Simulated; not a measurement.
**OsRu: geometry relaxation**

- system: OsRu (P-6m2, 2 atoms in the cell)
- method: DFT, PBE, all-electron LAPW, Dirac equation with spin-orbit coupling

The run did not end well. It belongs to a series of runs on one base structure; here: spin-orbit coupling on, cell and atoms relaxed.

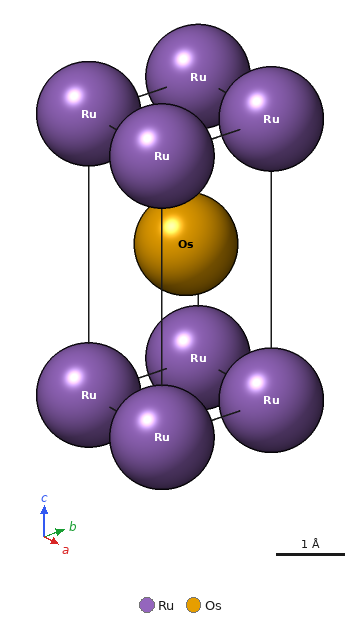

*The structure as given in the input (spheres-only view of the cell of the calculation, seen slightly off an axis). An atom can appear more than once, as a periodic image.*

Input file
```yaml
crystal:
  lattice:
    - [2.7350426687, 0.0, 0.0]
    - [-1.3675213344, 2.3686164316, 0.0]
    - [0.0, 0.0, 4.3281846592]
  atoms:
    - { symbol: Ru, position: [0.0, 0.0, 0.0] }
    - { symbol: Os, position: [0.3333333333, 0.6666666667, 0.5] }
kpoints:
  mp_grid: { grid: [17, 17, 10] }
scf:
  occupations: { method: fermi_dirac, width: 0.05 }
hamiltonian:
  xc: pbe
  pseudopotentials: { kind: all_electron, lapw: { basis_error: 0.0005 } }
output:
  forces: true
  stress: true
  eigenvalues: true
relax:
  f_tol: 0.005
  max_steps: 10
  cell: {}
magnetization:
  noncollinear: true
  spin_orbit: true
```

Run on 2 threads of Arm Neoverse V2, 112 GiB of memory available, shared host.

Run as:
```bash
dft run input.yaml --threads 2 --pin off --max-ram 5120MiB --backend cpu --events-out ev --progress --plain --runs-dir out
```

The program's output
```
The last accepted step is kept in [file] (removed where the run ends without a failure and the disk answers)
LAPW: plane waves up to 9.264 Å⁻¹, error target 5.0e-4 eV per atom; Dirac's equation on spinors; Ru in spheres of 1.275 Å, 32 of its electrons in bands; Os in spheres of 1.323 Å, 46 of its electrons in bands (how accurate: hamiltonian.pseudopotentials.lapw.basis_error, Limitations)
Engine: dft, aarch64-unknown-linux-gnu
Pseudopotentials: kind: all_electron
Pseudopotential: Ru, LAPW, valence charge 32, lapw/all_electron/dirac/gaussian/Ru, Dirac's equation, gaussian nucleus
Pseudopotential: Os, LAPW, valence charge 46, lapw/all_electron/dirac/gaussian/Os, Dirac's equation, gaussian nucleus
Functional definition: PBE
  parameter kappa = 0.804
  parameter beta = 0.06672455060314922
  exchange = pbe_x(kappa = kappa, mu = beta*pi^2/3)
  correlation = pbe_c(beta = beta)
non-collinear run that drives no moment, with spin-orbit: no starting moment large enough to seed its density (crystal.atoms[].spin), no starting occupations that ask for one, no magnetisation constraint and no magnetic field, so the semilocal B_xc is pinned to zero
Crystal: 2 atoms, lattice volume = 28.039 Å³
Basis set: ecut = 326.9482366090624 eV, 379 PW (Γ), exchange–correlation at level 2
Bands: 94, of which v1, the nominal top of the filled ones, is band 78 counted from 1 (77 counted from 0)
Symmetry: 12 space group operations + 12 with time reversal
Magnetic group: BNS 187.210 (UNI 1440), of the structure as read, at distance tolerance 3.0e-5 Å
k-points: 198 of 2890 (time reversal used)
Non-local potential: Ru, projectors of the file, none
Non-local potential: Os, projectors of the file, none
Initial density: superposition of atomic densities (chi_scale 0.1, normalization cell)
Initial wavefunctions: plane waves of lowest kinetic energy (no species holds an atomic orbital)
Functional: x = pbe(κ = 0.804, μ = 0.2195149727645171), c = pbe(β = 0.06672455060314922)
iter 1 solved again at ethr=4.96e-3 eV; its pass at ethr=1.00e-1 eV (dr2=3.87e0 eV) is discarded
SCF iter   1: F=—  HF=-593505.471096 eV  |F-HF|=—  |Δ(HF+E_count)|=         —  Δρ=8.24e-2  dr2=3.87e0  dr2_m=0.00e0 (ungated)  ethr=4.96e-3  |M|=0.00e0 ∫|m|=0.00e0 μB  β_m=0.30  ⟨swp⟩=2.0  Hψ=110743  notcnv=0
preconditioner: auto → Kerker (q_TF=auto, 3.236 Å⁻¹)  [metal: Δε(μ)=0.025 eV  Ē_g=11.645 eV  σ=0.050 eV  W_gap=0.12  n_scr=22 (ndim 8)  ℏωp=28.1 eV  f_vac=0.000  D(μ)=1.20/eV (n_scr^D=8)]
spin=Noncollinear: Kerker preconditioning applied to the charge; magnetization (m_x, m_y, m_z) channels mix plain (no charge-response kernel on spin).
SCF iter   2: F=—  HF=-593504.417617 eV  |F-HF|=—  |Δ(HF+E_count)|=    1.05e0  Δρ=3.55e-2  dr2=6.25e-1  dr2_m=0.00e0 (ungated)  ethr=4.96e-3  |M|=0.00e0 ∫|m|=0.00e0 μB  β_m=0.27  ⟨swp⟩=2.0  Hψ=49166  notcnv=0
SCF iter   3: F=—  HF=-593504.239670 eV  |F-HF|=—  |Δ(HF+E_count)|=   1.78e-1  Δρ=2.35e-2  dr2=1.39e-1  dr2_m=0.00e0 (ungated)  ethr=8.02e-4  |M|=0.00e0 ∫|m|=0.00e0 μB  β_m=0.37  ⟨swp⟩=2.0  Hψ=56760  notcnv=0
SCF iter   4: F=—  HF=-593504.179003 eV  |F-HF|=—  |Δ(HF+E_count)|=   6.07e-2  Δρ=1.12e-2  dr2=2.98e-2  dr2_m=0.00e0 (ungated)  ethr=1.78e-4  |M|=0.00e0 ∫|m|=0.00e0 μB  β_m=0.52  ⟨swp⟩=2.0  Hψ=54453  notcnv=0
SCF iter   5: F=—  HF=-593504.177206 eV  |F-HF|=—  |Δ(HF+E_count)|=   1.80e-3  Δρ=6.20e-3  dr2=1.75e-2  dr2_m=0.00e0 (ungated)  ethr=3.83e-5  |M|=0.00e0 ∫|m|=0.00e0 μB  β_m=0.57  ⟨swp⟩=2.0  Hψ=54228  notcnv=0
iter 6 solved again at ethr=8.96e-7 eV; its pass at ethr=2.24e-5 eV (dr2=6.99e-4 eV) is discarded
SCF iter   6: F=—  HF=-593504.176620 eV  |F-HF|=—  |Δ(HF+E_count)|=   5.86e-4  Δρ=1.73e-3  dr2=6.99e-4  dr2_m=0.00e0 (ungated)  ethr=8.96e-7  |M|=0.00e0 ∫|m|=0.00e0 μB  β_m=0.75  ⟨swp⟩=2.0  Hψ=89625  notcnv=0
SCF iter   7: F=—  HF=-593504.176744 eV  |F-HF|=—  |Δ(HF+E_count)|=   1.24e-4  Δρ=7.11e-4  dr2=3.01e-4  dr2_m=0.00e0 (ungated)  ethr=8.96e-7  |M|=0.00e0 ∫|m|=0.00e0 μB  β_m=0.74  ⟨swp⟩=2.0  Hψ=54227  notcnv=0
SCF iter   8: F=—  HF=-593504.176714 eV  |F-HF|=—  |Δ(HF+E_count)|=   3.03e-5  Δρ=3.29e-4  dr2=7.53e-5  dr2_m=0.00e0 (ungated)  ethr=3.85e-7  |M|=0.00e0 ∫|m|=0.00e0 μB  β_m=0.79  ⟨swp⟩=2.0  Hψ=54227  notcnv=0
SCF iter   9: F=—  HF=-593504.176705 eV  |F-HF|=—  |Δ(HF+E_count)|=   9.07e-6  Δρ=6.16e-5  dr2=9.78e-7  dr2_m=0.00e0 (ungated)  ethr=9.65e-8  |M|=0.00e0 ∫|m|=0.00e0 μB  β_m=0.90  ⟨swp⟩=2.0  Hψ=54227  notcnv=0
SCF iter  10: F=—  HF=-593504.176704 eV  |F-HF|=—  |Δ(HF+E_count)|=   1.27e-7  Δρ=2.09e-5  dr2=1.53e-7  dr2_m=0.00e0 (ungated)  ethr=1.25e-9  |M|=0.00e0 ∫|m|=0.00e0 μB  β_m=0.86  ⟨swp⟩=2.0  Hψ=54227  notcnv=0
SCF iter  11: F=-593504.176704 eV  HF=-593504.176704 eV  |F-HF|=6.76e-8  |Δ(HF+E_count)|=   6.32e-8  Δρ=9.10e-6  dr2=4.09e-8  dr2_m=0.00e0 (ungated)  ethr=1.96e-10  |M|=0.00e0 ∫|m|=0.00e0 μB  ⟨swp⟩=2.0  Hψ=54227  notcnv=0
SCF 1 converged in 11 iterations: F = -593504.176704 eV  dr2 = 4.09e-8
relax step   1: F+E_penalty+E_count = -593504.17670433 eV  Δ(F+E_penalty+E_count) = +0.000e0 eV  max|allowed force component| = 8.327e-17 eV/Å  Δτ_max = 0.0000 Å  P = +0.266 GPa  Ω = 28.039 Å³  (11 SCF iters, accepted)
Crystal: 2 atoms, lattice volume = 28.097 Å³
Basis set: ecut = 326.49616624580676 eV, 379 PW (Γ), exchange–correlation at level 2
Initial density: handed on by an earlier stage of this run
Initial wavefunctions: those handed on with the density
iter 1 solved again at ethr=3.65e-9 eV; its pass at ethr=1.00e-1 eV (dr2=2.84e-6 eV) is discarded
SCF iter   1: F=—  HF=-593504.176671 eV  |F-HF|=—  |Δ(HF+E_count)|=         —  Δρ=1.61e-4  dr2=8.56e-6  dr2_m=0.00e0 (ungated)  ethr=3.65e-9  |M|=0.00e0 ∫|m|=0.00e0 μB  β_m=0.30  ⟨swp⟩=5.1  Hψ=103550  notcnv=0
preconditioner: auto → Kerker (q_TF=auto, 3.234 Å⁻¹)  [metal: Δε(μ)=0.010 eV  Ē_g=11.565 eV  σ=0.050 eV  W_gap=0.05  n_scr=22 (ndim 8)  ℏωp=28.0 eV  f_vac=0.000  D(μ)=1.60/eV (n_scr^D=22)]
spin=Noncollinear: Kerker preconditioning applied to the charge; magnetization (m_x, m_y, m_z) channels mix plain (no charge-response kernel on spin).
SCF iter   2: F=—  HF=-593504.176669 eV  |F-HF|=—  |Δ(HF+E_count)|=   2.03e-6  Δρ=1.34e-4  dr2=7.26e-6  dr2_m=0.00e0 (ungated)  ethr=3.65e-9  |M|=0.00e0 ∫|m|=0.00e0 μB  β_m=0.30  ⟨swp⟩=2.0  Hψ=54227  notcnv=0
SCF iter   3: F=—  HF=-593504.176668 eV  |F-HF|=—  |Δ(HF+E_count)|=   9.47e-7  Δρ=1.01e-4  dr2=2.98e-6  dr2_m=0.00e0 (ungated)  ethr=3.65e-9  |M|=0.00e0 ∫|m|=0.00e0 μB  β_m=0.42  ⟨swp⟩=2.0  Hψ=54227  notcnv=0
SCF iter   4: F=—  HF=-593504.176667 eV  |F-HF|=—  |Δ(HF+E_count)|=   9.03e-7  Δρ=5.28e-5  dr2=8.48e-7  dr2_m=0.00e0 (ungated)  ethr=3.65e-9  |M|=0.00e0 ∫|m|=0.00e0 μB  β_m=0.49  ⟨swp⟩=2.0  Hψ=54227  notcnv=0
SCF iter   5: F=—  HF=-593504.176667 eV  |F-HF|=—  |Δ(HF+E_count)|=   2.63e-7  Δρ=1.89e-5  dr2=1.13e-7  dr2_m=0.00e0 (ungated)  ethr=1.09e-9  |M|=0.00e0 ∫|m|=0.00e0 μB  β_m=0.59  ⟨swp⟩=2.0  Hψ=54227  notcnv=0
```

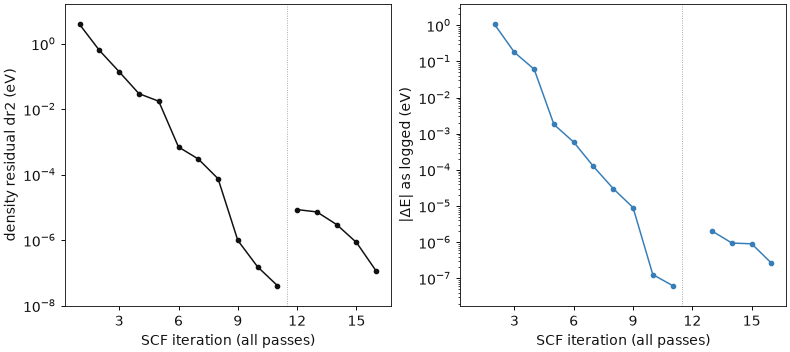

*Convergence of the self-consistent field: density residual dr2 and size of the energy change against the SCF iteration. Dotted lines part the SCF passes that the log prints in full.*

What the run reported

| quantity | value |
| --- | --- |
| outcome | stopped at the time limit |
| space group (tolerance 0.01 Å) | P-6m2 (187) |
| wall time | 18 min (CPU time 36 min) |
| peak memory | 2.5 GiB |

What went wrong

The run was cut off by its time limit, so the output is incomplete.
